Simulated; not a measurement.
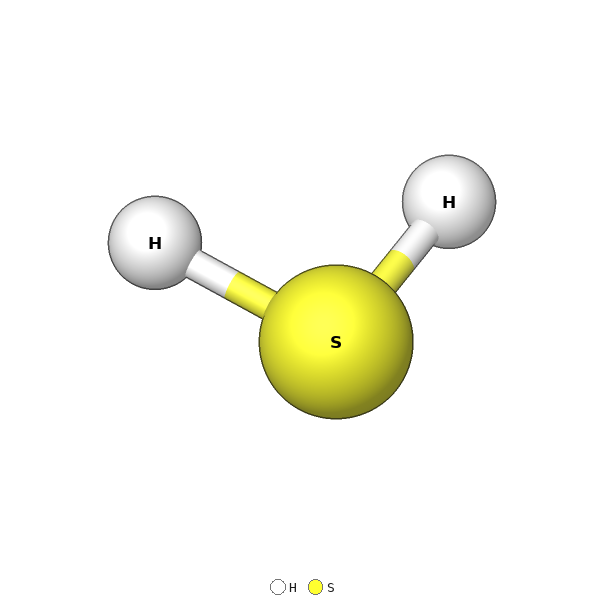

Computed geometry: PBE0-D4/def2-TZVP optimisation. Method: RKS PBE0-D4/def2-TZVP.

**Estimate the harmonic zero-point energy.**

39.9 kJ/mol.

**Estimate the dipole moment.**

1.16 D.

The PBE0-D4/def2-TZVP vibrational analysis behind this (3 atoms in its input) took 1.5 s on 4 threads of Arm Neoverse V1. The host was shared with other jobs. The program was a development build.
